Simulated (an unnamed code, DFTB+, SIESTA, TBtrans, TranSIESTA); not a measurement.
# Green-function transport: 1,3-propanediamine between two C chains (relaxed at zero bias, lead layers held), part 3 of 6

Which level of theory is enough for the transmission of 1,3-propanediamine between two C chains (relaxed at zero bias, lead layers held)? The current runs along the third cell vector; the first and last atoms are layers of the leads.

SIESTA 5.4.2, the unnamed code, TranSIESTA 5.4.2, TBtrans 5.4.2 and DFTB+ 25.1 with libNEGF; PBE, numerical atomic orbitals (DZP), PseudoDojo norm-conserving files converted to PSML; other levels are named step by step (the session's first sound run).

So far, transmission at the Fermi level: step 3 (the same cell by plane waves) 0.00163.

## (5) The junction at zero bias

This step: PBE, numerical atomic orbitals (DZP), PseudoDojo norm-conserving files converted to PSML; open system by non-equilibrium Green functions (TranSIESTA 5.4.2).

System of this step: 1,3-propanediamine between two C chains as built, then relaxed. The cell holds 31 atoms: 19 C, 10 H and 2 N. Cell: a = 9.000 Å, b = 9.000 Å, c = 26.731 Å, α = 90.0°, β = 90.0°, γ = 90.0°. Regions: left electrode layer, 6 atoms (6 C); scattering region, 19 atoms (7 C, 10 H and 2 N); right electrode layer, 6 atoms (6 C). Vacuum lies along a and b. The structure's axis is c.

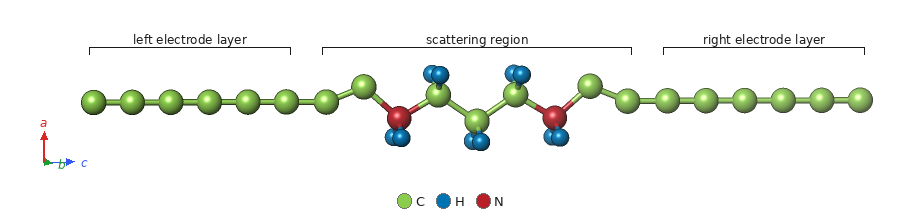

The cell of this step (carbon green, hydrogen blue, nitrogen red).

Now the junction itself. A periodic cycle gives a start, then the density is found from Green functions with open boundaries, summed on a complex contour that starts below the deepest valence shell.

File DEV.fdf:

```
SystemLabel DEV
NumberOfAtoms 31
NumberOfSpecies 3
%block ChemicalSpeciesLabel
  1 6 C
  2 1 H
  3 7 N
%endblock ChemicalSpeciesLabel
LatticeConstant 1.0 Ang
%block LatticeVectors
  9.000000 0.000000 0.000000
  0.000000 9.000000 0.000000
  0.000000 0.000000 26.731309
%endblock LatticeVectors
AtomicCoordinatesFormat Ang
%block AtomicCoordinatesAndAtomicSpecies
  4.500000 4.500000 0.640000 1
  4.500000 4.500000 1.920000 1
  4.500000 4.500000 3.200000 1
  4.500000 4.500000 4.480000 1
  4.500000 4.500000 5.760000 1
  4.500000 4.500000 7.040000 1
  4.492383 4.500000 8.365675 1
  4.986108 4.500002 9.610213 1
  3.319245 3.666856 10.730536 2
  3.319240 5.333135 10.730538 2
  3.950218 4.499997 10.782458 3
  5.385513 3.610777 12.010026 2
  5.385510 5.389221 12.010027 2
  4.714790 4.499997 12.082946 1
  3.181029 3.598960 13.365654 2
  3.846481 4.499995 13.365648 1
  3.181025 5.401026 13.365654 2
  4.714781 4.499997 14.648359 1
  5.385511 5.389219 14.721283 2
  5.385511 3.610775 14.721285 2
  3.950228 4.499997 15.948838 3
  3.319235 5.333142 16.000771 2
  3.319237 3.666854 16.000774 2
  4.986171 4.500002 17.121036 1
  4.492351 4.500000 18.365738 1
  4.500000 4.500000 19.691309 1
  4.500000 4.500000 20.971309 1
  4.500000 4.500000 22.251309 1
  4.500000 4.500000 23.531309 1
  4.500000 4.500000 24.811309 1
  4.500000 4.500000 26.091309 1
%endblock AtomicCoordinatesAndAtomicSpecies
XC.Functional GGA
XC.Authors PBE
PAO.BasisSize DZP
PAO.EnergyShift 0.01 Ry
PAO.SplitNorm 0.15
Mesh.Cutoff 300 Ry
ElectronicTemperature 300 K
Spin non-polarized
MaxSCFIterations 200
SCF.MustConverge true
SCF.DM.Tolerance 0.002
SCF.H.Tolerance 0.03 eV
TS.SCF.DM.Tolerance 0.0001
TS.SCF.H.Tolerance 2.205e-04 Ry
SCF.Mixer.Method Pulay
SCF.Mixer.Weight 0.1
SCF.Mixer.History 10
WriteMullikenPop 1
%block kgrid.MonkhorstPack
  1 0 0 0.0
  0 1 0 0.0
  0 0 6 0.0
%endblock kgrid.MonkhorstPack
%block TS.Elecs
  Left
  Right
%endblock TS.Elecs
%block TS.Elec.Left
  HS ELEC.TSHS
  DM-init bulk
  chemical-potential Left
  semi-inf-direction -A3
  electrode-position 1
  bulk true
  Eta 0.0001 eV
  Out-of-core true
  tbt.Out-of-core false
%endblock TS.Elec.Left
%block TS.Elec.Right
  HS ELEC.TSHS
  DM-init bulk
  chemical-potential Right
  semi-inf-direction +A3
  electrode-position end -1
  bulk true
  Eta 0.0001 eV
  Out-of-core true
  tbt.Out-of-core false
%endblock TS.Elec.Right
%block TS.ChemPots
  Left
  Right
%endblock TS.ChemPots
%block TS.ChemPot.Left
  mu V/2
  contour.eq
    begin
      C-Left
      T-Left
    end
%endblock TS.ChemPot.Left
%block TS.Contour.C-Left
  part circle
  from -40.0 eV + V/2 to -10 kT + V/2
  points 25
  method g-legendre
%endblock TS.Contour.C-Left
%block TS.Contour.T-Left
  part tail
  from prev to inf
  points 10
  method g-fermi
%endblock TS.Contour.T-Left
%block TS.ChemPot.Right
  mu -V/2
  contour.eq
    begin
      C-Right
      T-Right
    end
%endblock TS.ChemPot.Right
%block TS.Contour.C-Right
  part circle
  from -40.0 eV - V/2 to -10 kT - V/2
  points 25
  method g-legendre
%endblock TS.Contour.C-Right
%block TS.Contour.T-Right
  part tail
  from prev to inf
  points 10
  method g-fermi
%endblock TS.Contour.T-Right
TS.Elecs.Neglect.Principal true
TS.Contours.Eq.Pole 2.5 eV
%block TS.Contours.nEq
  neq
%endblock TS.Contours.nEq
%block TS.Contour.nEq.neq
  part line
  from -|V|/2 - 5 kT to |V|/2 + 5 kT
  delta 0.02 eV
  method mid-rule
%endblock TS.Contour.nEq.neq
SaveElectrostaticPotential true
DM.UseSaveDM true
SolutionMethod transiesta
TS.Voltage 0 eV
TS.SCF.dQ.Converge false
TS.Contours.nEq.Eta 0.005 eV
```

Command:

```sh
$ OMP_NUM_THREADS=1 mpirun -n 2 siesta DEV.fdf > dzp.scf0.out
```

The log of the run:

```text
[set-up: chosen lines alone; mixer, timer, moment and ruler lines and repeats of a warning are left out throughout]
                           *  WELCOME TO SIESTA  *
reinit: Reading from file DEV.fdf
reinit: System Label: DEV
# WARNING: This information might be incomplete!
siesta: System type = chain
initatomlists: Number of atoms, orbitals, and projectors:     31   323   218
redata: Spin configuration                          = none
redata: Mesh Cutoff                                 =   300.0000 Ry
redata: Max. number of SCF Iter                     =      200
Total number of electrons:    96.000000
siesta: k-grid: Number of k-points = 4
ts: Voltage                                         =    0.0000 Volts
ts: Electronic temperature                          =  300.000000 K
ts: Solution method                                 =    BTD
ts:           >> Electrodes <<
ts: >> Left
ts:   Semi-infinite direction for electrode         = negative wrt. E3
ts:   Chemical shift                                =    0.000000 eV
ts:   Electronic temperature                        =  300.000000 K
ts:   Bulk H, S in electrode region                 =    T
ts: >> Right
ts:   Semi-infinite direction for electrode         = positive wrt. E3
ts:   Chemical shift                                =    0.000000 eV
ts:   Electronic temperature                        =  300.000000 K
ts:   Bulk H, S in electrode region                 =    T
ts:            >> Residual contour <<
ts:    Number of poles                              =   16
ts:          >> Equilibrium contour <<
 Left principal cell is perfect!
 Right principal cell is perfect!
Attempting to read DM, EDM from TSDE file... Failed...
Attempting to read DM from file... Failed...
transiesta: Initialization run using siesta
InitMesh: MESH = 96 x 96 x 288 = 2654208
InitMesh: Mesh cutoff (required, used) =   300.000   314.456 Ry
[...]
iscf     Eharris(eV)        E_KS(eV)     FreeEng(eV)     dDmax    Ef(eV) dHmax(eV)
   scf:    1    -3807.648905    -3798.955959    -3798.955960  1.938470 -5.741123 12.454999
   scf:    2    -3807.596581    -3805.133600    -3805.133600  0.123674 -5.802579  4.659731
   scf:    3    -3807.793164    -3806.523242    -3806.523242  0.048319 -5.552330  3.397747
   scf:    4    -3809.753571    -3808.543687    -3808.543687  0.142585 -4.841942  1.343410
   scf:    5    -3808.826647    -3808.731842    -3808.731842  0.026834 -4.654585  0.531231
   scf:    6    -3808.678682    -3808.737593    -3808.737593  0.036951 -4.535698  1.059948
   scf:    7    -3808.795825    -3808.772815    -3808.772815  0.011762 -4.530964  0.483832
   scf:    8    -3808.784698    -3808.779935    -3808.779935  0.004610 -4.525355  0.198019
   scf:    9    -3808.782585    -3808.781544    -3808.781544  0.002337 -4.528359  0.058624
   scf:   10    -3808.781674    -3808.781761    -3808.781762  0.001662 -4.531168  0.043084
   scf:   11    -3808.781958    -3808.781866    -3808.781867  0.001120 -4.536254  0.018921
SCF Convergence by DM+H criterion
max |DM_out - DM_in|         :     0.0011197167
max |H_out - H_in|      (eV) :     0.0189211489
SCF cycle converged after 11 iterations
[...]
*  WELCOME TO TRANSIESTA  *
[...]
transiesta: Initializing bulk DM in electrodes.
[...]
transiesta: Charge distribution, target =     96.00000
Total charge                  [Q]  :     95.67966
Device                        [D]  :     46.19508
Left                          [E1] :    22.36501
Left                 / device [C1] :     1.55970
Right                         [E2] :    22.36501
Right                / device [C2] :     1.55986
Other                         [O]  :      1.63499
Excess charge                [dQ]  : -3.20340E-01
ts-q:         D        E1        C1        E2        C2         dQ
ts-q:    46.194    22.365     1.593    22.365     1.593 -0.256E+00
[...]
iscf     Eharris(eV)        E_KS(eV)     FreeEng(eV)     dDmax    Ef(eV) dHmax(eV)
ts-scf:    1    -5034.179869    -5033.859000    -5033.859000  0.162152 -4.536254  1.001675
ts-q:    46.364    22.365     1.657    22.365     1.657  0.422E-01
ts-scf:    2    -5042.811298    -5038.398155    -5038.398155  0.144894 -4.536254  1.368651
ts-q:    46.262    22.365     1.638    22.365     1.638 -0.972E-01
ts-scf:    3    -5034.666276    -5036.604267    -5036.604267  0.060188 -4.536254  0.516758
ts-q:    46.158    22.365     1.619    22.365     1.619 -0.240E+00
ts-scf:    4    -5033.116057    -5034.946035    -5034.946035  0.062247 -4.536254  0.253182
ts-q:    46.223    22.365     1.639    22.365     1.639 -0.134E+00
ts-scf:    5    -5038.715454    -5036.803889    -5036.803889  0.058686 -4.536254  0.571261
ts-q:    46.166    22.365     1.627    22.365     1.628 -0.214E+00
ts-scf:    6    -5034.461699    -5035.677800    -5035.677800  0.032822 -4.536254  0.073186
ts-q:    46.152    22.365     1.625    22.365     1.622 -0.235E+00
ts-scf:    7    -5035.030713    -5035.365250    -5035.365250  0.012987 -4.536254  0.200139
ts-q:    46.148    22.365     1.622    22.365     1.623 -0.242E+00
ts-scf:    8    -5035.144063    -5035.258201    -5035.258201  0.006783 -4.536254  0.169546
ts-q:    46.214    22.365     1.637    22.365     1.637 -0.148E+00
ts-scf:    9    -5037.863553    -5036.530491    -5036.530491  0.033377 -4.536254  0.450512
ts-q:    46.149    22.365     1.622    22.365     1.622 -0.241E+00
ts-scf:   10    -5033.747275    -5035.193633    -5035.193633  0.035492 -4.536254  0.169664
ts-q:    46.157    22.365     1.625    22.365     1.625 -0.228E+00
ts-scf:   11    -5035.633676    -5035.407718    -5035.407718  0.006210 -4.536254  0.086662
ts-q:    46.160    22.365     1.625    22.365     1.625 -0.225E+00
ts-scf:   12    -5035.438177    -5035.421565    -5035.421565  0.002834 -4.536254  0.068512
ts-q:    46.168    22.365     1.627    22.365     1.627 -0.213E+00
ts-scf:   13    -5035.812264    -5035.611373    -5035.611373  0.005418 -4.536254  0.019642
ts-q:    46.166    22.365     1.626    22.365     1.626 -0.216E+00
ts-scf:   14    -5035.508614    -5035.561567    -5035.561567  0.001406 -4.536254  0.004167
ts-q:    46.166    22.365     1.626    22.365     1.626 -0.216E+00
ts-scf:   15    -5035.579988    -5035.570494    -5035.570494  0.000229 -4.536254  0.000155
ts-q:    46.166    22.365     1.626    22.365     1.626 -0.216E+00
ts-scf:   16    -5035.570771    -5035.570625    -5035.570625  0.000007 -4.536254  0.000076
SCF Convergence by DM+H criterion
max |DM_out - DM_in|         :     0.0000067643
max |H_out - H_in|      (eV) :     0.0000761944
     Q(TS) - Q(dev)          :    -0.2157146075
SCF cycle converged after 16 iterations
[...]
siesta: E_KS(eV) =            -3807.6557
[...]
Max    2.033801    constrained
[...]
Max    0.631630    constrained
[...]
transiesta: Charge distribution, target =     96.00000
Total charge                  [Q]  :     95.78429
Device                        [D]  :     46.16645
Left                          [E1] :    22.36501
Left                 / device [C1] :     1.62637
Right                         [E2] :    22.36501
Right                / device [C2] :     1.62645
Other                         [O]  :      1.63499
Excess charge                [dQ]  : -2.15715E-01
[...]
siesta: Final energy (eV):
siesta:  Band Struct. =   -1339.904722
siesta:       Kinetic =    2599.874550
siesta:       Hartree =    5397.694452
siesta:         Edftu =       0.000000
siesta:       Eso     =       0.000000
siesta:    Ext. field =       0.000000
siesta:         Exch. =   -1235.037234
siesta:         Corr. =    -110.336640
siesta:     Bulk bias =       0.000000
siesta:   Exch.-corr. =   -1345.373875
siesta:  Ion-electron =  -13248.827956
siesta:       Ion-ion =    2788.977119
siesta:       Ekinion =       0.000000
siesta: D3 dispersion =       0.000000
siesta:         Total =   -3807.655709
ts:         E-dN  =       0.000000
ts:     Band Stru =    -743.567302
ts:       Kinetic =    1309.528202
ts:      Ion-elec =  -13186.396523
ts:         Total =   -5035.570625
siesta:         Fermi =      -4.536254
siesta: Atomic forces (eV/Ang):
siesta:      1   -0.000132   -0.000000    0.019276
siesta:      2   -0.000232   -0.000000    0.048156
siesta:      3   -0.000715   -0.000000    0.027401
siesta:      4    0.006009    0.000000   -0.140528
siesta:      5    0.087030    0.000000   -0.146779
siesta:      6    0.157469    0.000001    2.033801
siesta:      7   -0.202744   -0.000002    0.618573
siesta:      8   -0.201173   -0.000001    0.039502
siesta:      9    0.048866    0.011480   -0.024197
siesta:     10    0.048879   -0.011496   -0.024192
siesta:     11    0.135118    0.000013   -0.087146
siesta:     12   -0.018387   -0.011093    0.045377
siesta:     13   -0.018409    0.011059    0.045380
siesta:     14    0.014922    0.000040    0.029888
siesta:     15   -0.045842    0.020710   -0.000041
siesta:     16   -0.022216   -0.000022    0.000108
siesta:     17   -0.045855   -0.020689   -0.000042
siesta:     18    0.015365   -0.000018   -0.030112
siesta:     19   -0.018490    0.010959   -0.045413
siesta:     20   -0.018486   -0.010954   -0.045421
siesta:     21    0.133971    0.000098    0.087670
siesta:     22    0.049218   -0.011895    0.024135
siesta:     23    0.049166    0.011812    0.024137
siesta:     24   -0.203951   -0.000004   -0.030536
siesta:     25   -0.200042   -0.000002   -0.631630
siesta:     26    0.157771    0.000001   -2.030457
siesta:     27    0.087122    0.000000    0.147367
siesta:     28    0.006015    0.000000    0.140503
siesta:     29   -0.000714   -0.000000   -0.027361
siesta:     30   -0.000232   -0.000000   -0.048091
siesta:     31   -0.000132   -0.000000   -0.019207
siesta: ----------------------------------------
siesta:    Tot   -0.000832   -0.000004    0.000121
[...]
WARNING: BASIS_ENTHALPY and BASIS_HARRIS_ENTHALPY files are deprecated. They will be removed in future releases.
[...]
Mulliken Atomic Populations:
Atom #   charge [q] valence [e]  Species
     1    -0.000000    4.000000  C
     2     0.000000    4.000000  C
     3     0.000005    3.999995  C
     4    -0.001176    4.001176  C
     5    -0.027568    4.027568  C
     6     0.033048    3.966952  C
     7    -0.091086    4.091086  C
     8    -0.373578    4.373578  C
     9    -0.077204    1.077204  H
    10    -0.077204    1.077204  H
    11     0.635747    4.364253  N
    12    -0.145027    1.145027  H
    13    -0.145027    1.145027  H
    14     0.369323    3.630677  C
    15    -0.176654    1.176654  H
    16     0.368572    3.631428  C
    17    -0.176654    1.176654  H
    18     0.369315    3.630685  C
    19    -0.145028    1.145028  H
    20    -0.145028    1.145028  H
    21     0.635738    4.364262  N
    22    -0.077198    1.077198  H
    23    -0.077198    1.077198  H
    24    -0.373603    4.373603  C
    25    -0.091070    4.091070  C
    26     0.032984    3.967016  C
    27    -0.027546    4.027546  C
    28    -0.001176    4.001176  C
    29     0.000005    3.999995  C
    30    -0.000000    4.000000  C
    31     0.000000    4.000000  C
--------------------
 Total     0.215715
[...]
dhscf: Vacuum level (max, mean) =   -0.104330   -0.859597 eV
[...]
Job completed
Job completed
```

This step gave:

| Item | Value |
| --- | --- |
| orbitals | 323 |
| excess charge of the open region | -0.216 e |

The open region is not held to a fixed charge; it ends 0.22 electron under neutrality, which is much: levels can be shifted.

## (6) Transmission at zero bias, case PBE, DZP

This step: PBE, numerical atomic orbitals (DZP), PseudoDojo norm-conserving files converted to PSML; open system by non-equilibrium Green functions (TBtrans 5.4.2).

T(E) comes from the Green function of the saved Hamiltonian with both leads attached, energy by energy.

File TBT.fdf:

```
TS.Voltage 0 eV
%block TBT.k
  1 0 0 0.0
  0 1 0 0.0
  0 0 1 0.0
%endblock TBT.k
%block TBT.Contour.line
  from -2.0125 eV to 2.0125 eV
  delta 0.025 eV
  method mid-rule
%endblock TBT.Contour.line
TBT.T.Bulk true
TBT.DOS.Gf true
TBT.T.Eig 3
TBT.Elecs.Eta 0.0001 eV
TBT.DOS.A true
TBT.Current.Orb true
%include DEV.fdf
```

Command:

```sh
$ OMP_NUM_THREADS=1 mpirun -n 2 tbtrans TBT.fdf > dzp.tbt0.out
```

The log of the run:

```text
[set-up: chosen lines alone; mixer, timer, moment and ruler lines and repeats of a warning are left out throughout]
                           *  WELCOME TO TBtrans  *
reinit: Reading from file TBT.fdf
reinit: System Label: DEV
tbt: Number of transport k-points = 1
tbt: Electronic temperature (reference)             =  300.0000 K
tbt: No applied bias
tbt:           >> Electrodes <<
tbt: >> Left
tbt:   Chemical shift                               =    0.000000 eV
tbt:   Electronic temperature                       =  300.000000 K
tbt:   Electrode self-energy imaginary Eta          =  0.1000E-03 eV
tbt: >> Right
tbt:   Chemical shift                               =    0.000000 eV
tbt:   Electronic temperature                       =  300.000000 K
tbt:   Electrode self-energy imaginary Eta          =  0.1000E-03 eV
ts:              >> TBtrans contour <<
 Left principal cell is perfect!
 Right principal cell is perfect!
Region (19): [A]-device
  [ 7 -- 25 ]
  [ 1 -- 6 ]
  [ 7 -- 14 ]
  [ 26 -- 31 ]
  [ 18 -- 25 ]
Region (3): [TRI] device region
tbt: Estimated file size of DEV.TBT.nc: 13.845 MB
[...]
Currents (ensure entire Fermi function window):
Left -> Right, V [V] / I [A]:  0.00000     V /  0.00000     A
Left -> Right, V [V] / P [W]:  0.00000     V /  0.00000     W
```

Numbers from this step:

```
transmission at the Fermi level : 0.002088
open channels of the lead       : 2.000
conductance                     : 0.002088 G₀
thermopower                     : 3.038 μV/K
```

One spin. Transmission against energy, zero at the Fermi level:

| energy (eV) | transmission |
| --- | --- |
| -2.000 | 2.5e-4 |
| -1.800 | 6.2e-4 |
| -1.600 | 0.00107 |
| -1.400 | 0.00153 |
| -1.200 | 0.00192 |
| -1.000 | 0.00220 |
| -0.800 | 0.00237 |
| -0.600 | 0.00242 |
| -0.400 | 0.00237 |
| -0.200 | 0.00225 |
| 0.000 | 0.00209 |
| 0.200 | 0.00191 |
| 0.400 | 0.00173 |
| 0.600 | 0.00157 |
| 0.800 | 0.00143 |
| 1.000 | 0.00131 |
| 1.200 | 0.00121 |
| 1.400 | 0.00111 |
| 1.600 | 0.00101 |
| 1.800 | 8.7e-4 |
| 2.000 | 9.9e-4 |

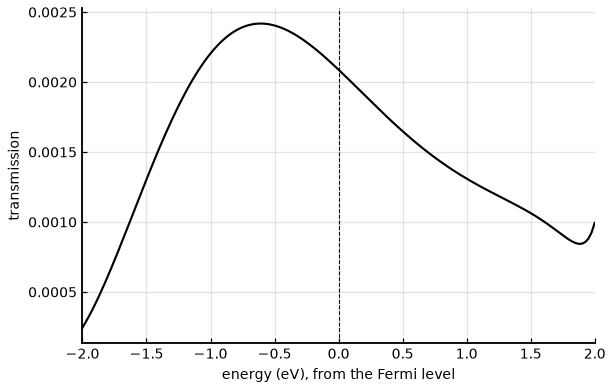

Transmission against energy.

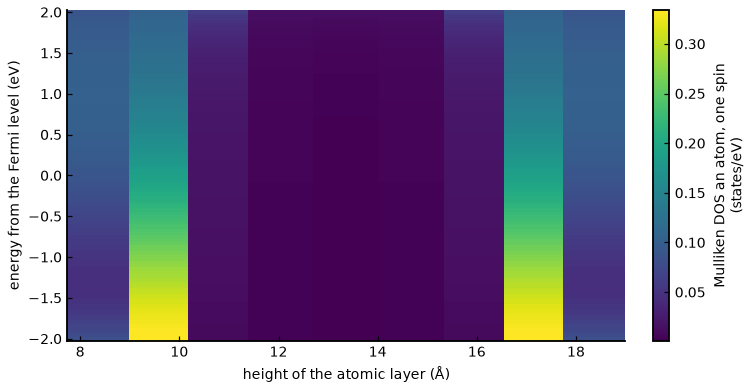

Mulliken DOS an atom, one spin over height of the atomic layer and energy from the Fermi level.

One spin. The open channels of the lead stays at 2.00 for energy from -2 to 2 eV.

One spin; device region. Density of states, device against energy, zero at the Fermi level; read off at these points:

| energy (eV) | density of states, device (states/eV) |
| --- | --- |
| -2.0 | 0.912 |
| -1.8 | 0.865 |
| -1.6 | 0.825 |
| -1.4 | 0.793 |
| -1.2 | 0.767 |
| -1.0 | 0.747 |
| -0.8 | 0.732 |
| -0.6 | 0.719 |
| -0.4 | 0.707 |
| -0.2 | 0.696 |
| 0.0 | 0.686 |
| 0.2 | 0.676 |
| 0.4 | 0.666 |
| 0.6 | 0.659 |
| 0.8 | 0.653 |
| 1.0 | 0.652 |
| 1.2 | 0.657 |
| 1.4 | 0.670 |
| 1.6 | 0.699 |
| 1.8 | 0.757 |
| 2.0 | 0.876 |

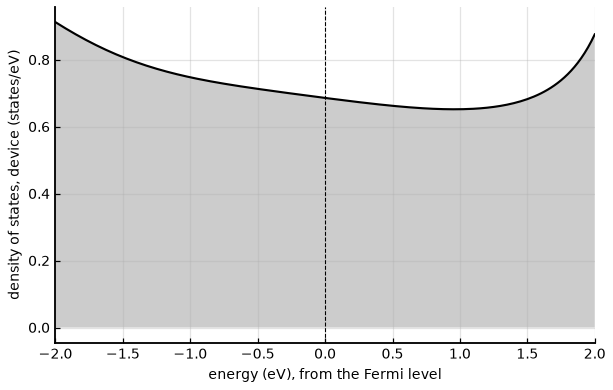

Density of states, device, plotted against energy.

The eigenchannel transmission by energy, zero at the Fermi level:

| energy (eV) | channel 1 | channel 2 |
| --- | --- | --- |
| -2.000 | 2.0e-4 | 5.0e-5 |
| -1.800 | 5.6e-4 | 5.7e-5 |
| -1.600 | 0.00101 | 6.4e-5 |
| -1.400 | 0.00146 | 7.1e-5 |
| -1.200 | 0.00184 | 8.0e-5 |
| -1.000 | 0.00212 | 8.9e-5 |
| -0.800 | 0.00227 | 1.0e-4 |
| -0.600 | 0.00231 | 1.1e-4 |
| -0.400 | 0.00224 | 1.3e-4 |
| -0.200 | 0.00210 | 1.5e-4 |
| 0.000 | 0.00192 | 1.7e-4 |
| 0.200 | 0.00172 | 1.9e-4 |
| 0.400 | 0.00151 | 2.2e-4 |
| 0.600 | 0.00131 | 2.6e-4 |
| 0.800 | 0.00113 | 3.0e-4 |
| 1.000 | 9.5e-4 | 3.6e-4 |
| 1.200 | 7.9e-4 | 4.2e-4 |
| 1.400 | 6.1e-4 | 5.1e-4 |
| 1.600 | 6.2e-4 | 3.9e-4 |
| 1.800 | 7.5e-4 | 1.2e-4 |
| 2.000 | 9.2e-4 | 7.1e-5 |

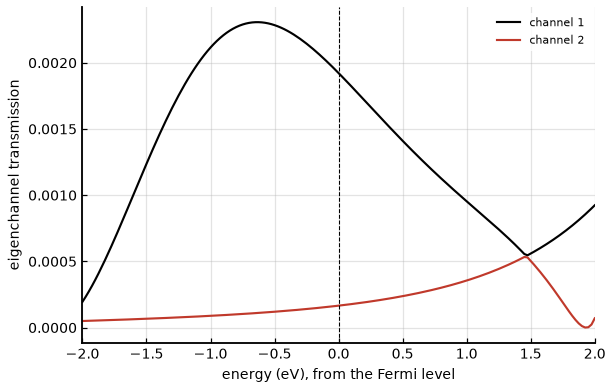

Eigenchannel transmission, plotted against energy.

The conductance is 0.00209 G0. The largest eigenchannels at the Fermi level pass 0.0019 and 1.7e-4. The thermopower is positive, since T(E) falls through the Fermi level. By hand: With G0 = 2e²/h = 77.48 µS, G = 0.00209 × 77.48 µS = 0.162 µS, a resistance of 6.18 MΩ. Mott's formula S = −(π²k²T/3e) d ln T/dE has the factor 7.33 µV/K × eV at 300 K; T(−0.05 eV) = 0.002131 and T(+0.05 eV) = 0.002044 give a slope of -0.416 per eV and S ≈ 3.05 µV/K, against 3.04 from the full integral.

(Continued in part 4 of 6.)

[Logs are printed without paths, hosts, clocks, repeated set-up lines and the standing remarks that a program may print on its own settings, such as how far it seeks lower states.]

[Hosts, paths, dates, database ids (printed as entryN), source tags and the programs' standing remarks are cut or masked in the printed files.]

[The hand estimate by Mott's formula is printed only where it lies within 25 % of the full integral.]
